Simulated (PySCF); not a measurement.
**Atomic calculation for Sb²⁺**

- system: Sb²⁺, configuration 1s2 2s2 2p6 3s2 3p6 3d10 4s2 4p6 4d10 5s1 5p1 6s1, multiplicity 4.
- method: unrestricted LDA, aug-cc-pVTZ-PP with ECP28, scalar-relativistic core potential (PySCF)

### Input
```python
from pyscf import gto, scf, dft, mp, cc
mol = gto.M(atom="Sb 0 0 0", charge=2, spin=3, symmetry="D2h",
            basis="aug-cc-pVTZ-PP",
            ecp="aug-cc-pVTZ-PP")
mf = dft.UKS(mol, xc="LDA,VWN")
mf.irrep_nelec = {'Ag': (5, 3), 'B1g': (1, 1), 'B2g': (1, 1), 'B3g': (1, 1), 'B1u': (1, 1), 'B2u': (2, 1), 'B3u': (1, 1)}
mf.kernel()
```

The script is an equivalent of what the driver set up; the driver started from orbitals of its own, so the log can be shorter than this script's would be, and it computed the properties (radii, ⟨L²⟩, response) afterwards. It held the occupations shell by shell, which the script's counts by irreducible representation don't always enforce.

### The program's output (extracts)
```
damping factor = 0
level_shift factor = 0
DIIS = <class 'pyscf.scf.diis.CDIIS'>
diis_start_cycle = 1
diis_space = 10
diis_damp = 0
SCF conv_tol = 1e-09
SCF conv_tol_grad = None
number electrons alpha = 12  beta = 9
XC functionals = LDA,VWN
    P. A. M. Dirac.,  Math. Proc. Cambridge Philos. Soc. 26, 376 (1930)
    F. Bloch.,  Z. Phys. 57, 545 (1929)
    S. H. Vosko, L. Wilk, and M. Nusair.,  Can. J. Phys. 58, 1200 (1980)
cycle= 1 E= -238.158846100669  delta_E= -0.00968  |g|= 0.0695  |ddm|= 1.98
cycle= 2 E= -238.165701210282  delta_E= -0.00686  |g|= 0.0462  |ddm|= 2.11
cycle= 3 E= -238.160522349241  delta_E= 0.00518  |g|= 0.0184  |ddm|= 2.16
cycle= 4 E= -238.159210047754  delta_E= 0.00131  |g|= 0.00653  |ddm|= 0.931
cycle= 5 E= -238.158860994695  delta_E= 0.000349  |g|= 0.0039  |ddm|= 0.604
cycle= 6 E= -238.158884454726  delta_E= -2.35e-05  |g|= 0.000691  |ddm|= 0.177
cycle= 7 E= -238.158911914091  delta_E= -2.75e-05  |g|= 0.00212  |ddm|= 0.228
cycle= 8 E= -238.158873378152  delta_E= 3.85e-05  |g|= 7.03e-05  |ddm|= 0.153
cycle= 9 E= -238.158873381147  delta_E= -3e-09  |g|= 1.21e-05  |ddm|= 0.00273
cycle= 10 E= -238.158873379978  delta_E= 1.17e-09  |g|= 7.09e-06  |ddm|= 0.000804
cycle= 11 E= -238.158873379317  delta_E= 6.61e-10  |g|= 8.45e-07  |ddm|= 0.000406
converged SCF energy = -238.158873379317  <S^2> = 3.7506052  2S+1 = 4.0003026
```

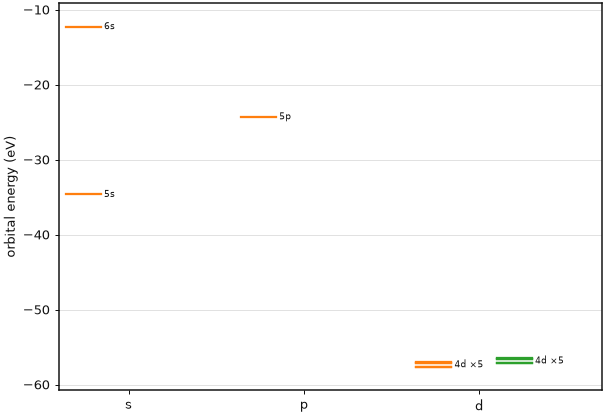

Fig. 1: Orbital energies of the mean field, from the top down to −57.6 eV, by angular momentum, α spin at the left of each column and β at the right; ×n counts the orbitals under one label. Empty levels that the record names by l alone aren't drawn. The highest filled orbital is 6s α at −12.3 eV, the lowest empty one s β at −32.6 eV.

### Summary

```
                                                quantity                      value
                                                 outcome                  converged
total energy (valence electrons, under a core potential)        −238.158873 hartree
                                                    ⟨S²⟩                      3.751
                                                    ⟨L²⟩                       2.22
                                          SCF iterations                         11
                                                hardware  1 CPU thread, shared host
                                                CPU time   0.74 s (integrals apart)
```

### Remarks

The driver held the occupations shell by shell, and empty p and d levels lie below the filled 6s. The script shown fixes the counts by irreducible representation only, so by itself it can fall to another configuration. This is not the ground configuration of the species.
